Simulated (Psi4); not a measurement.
# AlH2F: polarizability calculation

AlH2F, SMILES [H][Al]([H])[F], computed with RPBE/STO-3G, RKS, sfX2C (Psi4 1.11).

The geometry comes from this level: GFN2-xTB.

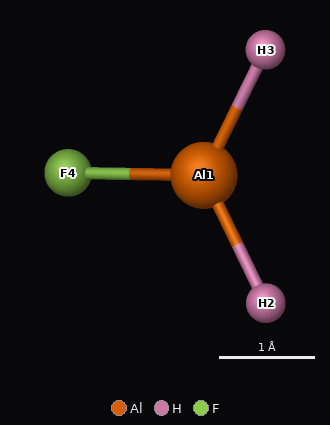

*The structure as given in the input (ball-and-stick view, seen at a tilt; atoms are numbered from 1 in the order of the input). Sticks mark near contacts.*

Bond lengths as drawn: Al–F 1.64 Å and Al–H 1.53 Å.

## The input (alfh2.py)
```python
import psi4

psi4.set_memory('1600 MB')
psi4.set_num_threads(1)
psi4.core.set_output_file('run.log', False)

molecule = psi4.geometry("""
0 1
Al     0.019600     0.032680     0.000940
H      1.546910    -0.017870     0.014080
H     -0.738990     1.358820    -0.019420
F     -0.827520    -1.373630     0.004400
units angstrom
""")

psi4.set_options(dict(reference='rks', scf_type='pk', dft_pruning_scheme='treutler', relativistic='x2c'))

e, wfn = psi4.properties("rpbe/STO-3G", properties=['dipole_polarizabilities'], molecule=molecule, return_wfn=True)
print('E =', round(e, 9))
```

Machine: 1 thread of Intel Xeon (Granite Rapids), 64 GiB of memory available, shared host.

Launched with:
```bash
python alfh2.py
```

## Log
```
=> Loading Basis Set <=

    Name: STO-3G
    Role: ORBITAL
    Keyword: BASIS

         ---------------------------------------------------------
                                   SCF
                              RKS Reference
                        1 Threads,   1525 MiB Core
         ---------------------------------------------------------

  ==> Geometry <==

    Molecular point group: c1
    Full point group: C1

    Geometry (in Angstrom), charge = 0, multiplicity = 1:

       Center              X                  Y                   Z               Mass
    ------------   -----------------  -----------------  -----------------  -----------------
         AL           0.319179146825     0.529883514044    -0.001217986404    26.981538530000
         H            1.846489146825     0.479333514044     0.011922013596     1.007825032230
         H           -0.439410853175     1.856023514044    -0.021577986404     1.007825032230
         F           -0.527940853175    -0.876426485956     0.002242013596    18.998403162730

  Running in c1 symmetry.

  Rotational constants: A =      4.69737  B =      0.49641  C =      0.44896 [cm^-1]
  Rotational constants: A = 140823.55218  B =  14882.00547  C =  13459.62020 [MHz]
  Nuclear repulsion =   50.398213572615205

  Charge       = 0
  Multiplicity = 1
  Electrons    = 24
  Nalpha       = 12
  Nbeta        = 12

  ==> Algorithm <==

  SCF Algorithm Type is PK.
  DIIS enabled.
  MOM disabled.
  Fractional occupation disabled.
  Guess Type is SAD.
  Energy threshold   = 1.00e-06
  Density threshold  = 1.00e-06
  Integral threshold = 1.00e-12

  ==> Primary Basis <==

  Basis Set: STO-3G
    Blend: STO-3G
    Number of shells: 10
    Number of basis functions: 16
    Number of Cartesian functions: 16
    Spherical Harmonics?: true
    Max angular momentum: 1

  ==> DFT Potential <==

   => LibXC <=

    Version 7.1.2

   => Composite Functional: RPBE <=

    RPBE GGA Exchange-Correlation Functional

    Deriv               =              1
    GGA                 =           TRUE
    Meta                =          FALSE

    Exchange Hybrid     =          FALSE
    MP2 Hybrid          =          FALSE

   => Exchange Functionals <=

    1.0000    XC_GGA_X_RPBE

   => Correlation Functionals <=

    1.0000     XC_GGA_C_PBE

   => LibXC Density Thresholds  <==

    XC_GGA_C_PBE:  1.00E-12
    XC_GGA_X_RPBE:  1.00E-15

   => Molecular Quadrature <=

    Radial Scheme          =       TREUTLER
    Pruning Scheme         =       TREUTLER
    Pruning Type           =         REGION
    Nuclear Scheme         =       TREUTLER

    Blocking Scheme        =         OCTREE
    BS radius alpha        =              1
    Pruning alpha          =              1
    Radial Points          =             75
    Spherical Points       =            302
    Total Points           =          46898
    Total Blocks           =            445
    Max Points             =            253
    Max Functions          =             16
    Weights Tolerance      =       1.00E-15

   => Loading Basis Set <=

    Name: (STO-3G AUX)
    Role: DECON
    Keyword: BASIS_RELATIVISTIC

  ==> Integral Setup <==

  Using in-core PK algorithm.
   Calculation information:
      Number of atoms:                   4
      Number of AO shells:              10
      Number of primitives:             30
      Number of atomic orbitals:        16
      Number of basis functions:        16

      Integral cutoff                 1.00e-12
      Number of threads:                 1

  Performing in-core PK
  Using 18632 doubles for integral storage.
  We computed 1485 shell quartets total.
  Whereas there are 1540 unique shell quartets.

  ==> DiskJK: Disk-Based J/K Matrices <==

    J tasked:                  Yes
    K tasked:                   No
    wK tasked:                  No
    Memory [MiB]:             1125
    Schwarz Cutoff:          1E-12

  Cached 100.0% of DFT collocation blocks in 0.018 [GiB].

 OEINTS: Using relativistic (X2C) overlap, kinetic, and potential integrals.
         ------------------------------------------------------------
         Spin-Free X2C Integrals at the One-Electron Level (SFX2C-1e)
         ------------------------------------------------------------

  ==> X2C Options <==

    Computational Basis: STO-3G
    X2C Basis: (STO-3G AUX)
    The X2C Hamiltonian will be computed in the X2C Basis

    Comparing only 16 out of 48 elements of H_Dirac

    The 1-norm of |H_X2C - H_Dirac| is: 31.820043511178

    WARNING: The X2C and Dirac Hamiltonians have substatially different eigenvalues!
             This is probably caused by the recontraction of the basis set.

  Minimum eigenvalue in the overlap matrix is 3.6218748774E-01.
  Reciprocal condition number of the overlap matrix is 2.0618030797E-01.
    Using symmetric orthogonalization.

  ==> Pre-Iterations <==

  SCF Guess: Superposition of Atomic Densities via on-the-fly atomic UHF (no occupation information).

   -------------------------
    Irrep   Nso     Nmo
   -------------------------
     A         16      16
   -------------------------
    Total      16      16
   -------------------------

  ==> Iterations <==

                        Total Energy        Delta E     RMS |[F,P]|

   @RKS iter SAD:  -338.52543476222371   -3.38525e+02   0.00000e+00
   @RKS iter   1:  -339.41143870194935   -8.86004e-01   1.80497e-02 ADIIS/DIIS
   @RKS iter   2:  -339.13643064519579    2.75008e-01   4.77610e-02 ADIIS/DIIS
   @RKS iter   3:  -339.47390688791756   -3.37476e-01   5.90371e-03 ADIIS/DIIS
   @RKS iter   4:  -339.48085639673667   -6.94951e-03   1.54319e-03 ADIIS/DIIS
   @RKS iter   5:  -339.48137202098127   -5.15624e-04   7.26083e-05 DIIS
   @RKS iter   6:  -339.48137317856344   -1.15758e-06   6.81438e-06 DIIS
   @RKS iter   7:  -339.48137318826929   -9.70584e-09   4.75031e-07 DIIS
  Energy and wave function converged.

  ==> Post-Iterations <==

   Electrons on quadrature grid:
      Ntotal   =   23.9985229161 ; deviation = -1.477e-03

    Orbital Energies [Eh]
    ---------------------

    Doubly Occupied:

       1A    -54.871013     2A    -23.886921     3A     -3.758802
       4A     -2.279214     5A     -2.273066     6A     -2.269499
       7A     -0.905876     8A     -0.280473     9A     -0.181092
      10A     -0.168298    11A     -0.123669    12A     -0.088117

    Virtual:

      13A      0.146095    14A      0.231379    15A      0.428436
      16A      0.484662

    Final Occupation by Irrep:
              A
    DOCC [    12 ]
    NA   [    12 ]
    NB   [    12 ]

  @RKS Final Energy:  -339.48137318826929

   => Energetics <=

    Nuclear Repulsion Energy =             50.3982135726152052
    One-Electron Energy =                -575.9917503189213903
    Two-Electron Energy =                 216.1950678270609103
    DFT Exchange-Correlation Energy =     -30.0829042690240271
    Empirical Dispersion Energy =           0.0000000000000000
    VV10 Nonlocal Energy =                  0.0000000000000000
    Total Energy =                       -339.4813731882692878

Computation Completed

Properties will be evaluated at   0.000000,   0.000000,   0.000000 [a0]

Properties computed using the RPBE density matrix

 Multipole Moments:

 ------------------------------------------------------------------------------------
     Multipole            Electronic (a.u.)      Nuclear  (a.u.)        Total (a.u.)
 ------------------------------------------------------------------------------------

 L = 1.  Multiply by 2.5417464519 to convert [e a0] to [Debye]
 Dipole X            :         -1.5469577            1.5211152           -0.0258425
 Dipole Y            :         -2.5672609            2.5246823           -0.0425786
 Dipole Z            :          0.0126049           -0.0100376            0.0025673
 Magnitude           :                                                    0.0498735

 ------------------------------------------------------------------------------------

         ---------------------------------------------------------
                       CPSCF Linear Response Solver
         ---------------------------------------------------------

   ==> Requested Responses <==

    Dipole polarizabilities

   ==> Coupled-Perturbed RKS Solver <==

    Maxiter             =         100
    Convergence         =   1.000E-06
    Number of equations =           3
   -----------------------------------------------------
     Iter   Residual RMS      Max RMS  Remain  Time [s]
   -----------------------------------------------------
    Guess      2.951e+00    3.501e+00       3         1
        1      6.015e-01    9.083e-01       3         1
        2      1.208e-01    1.722e-01       3         1
        3      6.958e-03    7.715e-03       3         1
        4      1.323e-03    1.787e-03       3         1
        5      9.388e-05    1.326e-04       3         1
        6      6.047e-06    7.099e-06       3         1
        7      2.410e-07    3.091e-07       0         1
   -----------------------------------------------------

    Solver has converged.

   ==> Response Properties <==

    => Dipole polarizabilities <=

              X          Y          Z
    ----- ---------- ---------- ----------
      X     11.28646    0.80126    0.03907
      Y      0.80126   12.13000   -0.04159
      Z      0.03907   -0.04159    6.42787

	total time  =          1 seconds =       0.02 minutes
```

## Standard output
```
E = -339.481373188
```

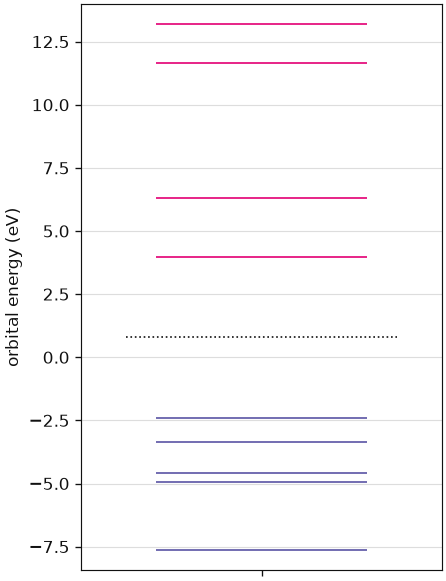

*Orbital energies near the frontier; the dotted line parts filled from empty levels, and levels within 0.02 eV of each other stand side by side.*

Highest filled −2.40 eV, lowest empty 3.98 eV, 6.38 eV apart.

## Results in brief

| quantity | value |
| --- | --- |
| outcome | converged |
| total energy | −339.481373 hartree |
| basis functions | 16 |
| HOMO | −2.40 eV |
| LUMO | 3.98 eV |
| dipole moment | 0.13 D |
| wall time | 2 s |
| peak memory | 0.2 GiB |

## Notes

Settings chosen away from the usual ones: dft_pruning_scheme set to treutler.
